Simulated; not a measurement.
# Be on the Al site in AlP: how the atoms around it move

Be on the Al site in AlP, a crystal with space group F4̄3m: neutral, in a supercell of 64 atoms whose total spin moment was set to 1 μB. The atoms were relaxed with PBE.

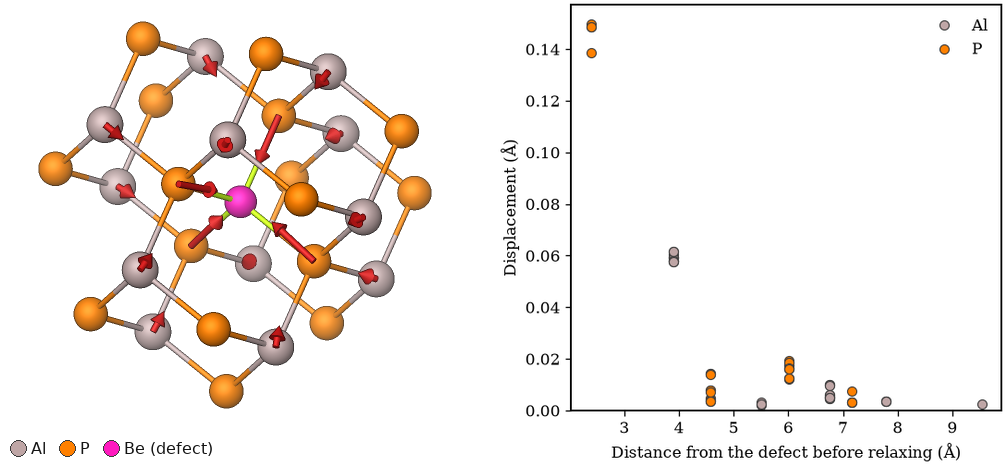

Left: the surroundings of the defect before relaxing, with arrows 10 times as long as the displacements. Right: how far each other atom moves.

The nearest neighbours of the Be atom are four P. Their distance from it shrinks from 2.38 to 2.24 Å on average. The largest displacement of another atom is 0.15 Å; beyond 5.5 Å, half the shortest distance between a defect and its periodic image, no atom moves by more than 0.02 Å.

Run time: 2.9 min on 4 threads of Arm Neoverse V2, shared host (relaxation of atoms, PBE, spin-polarised, BeAl31P32, 64 atoms, k-mesh 1×1×1, cutoff 420 eV).
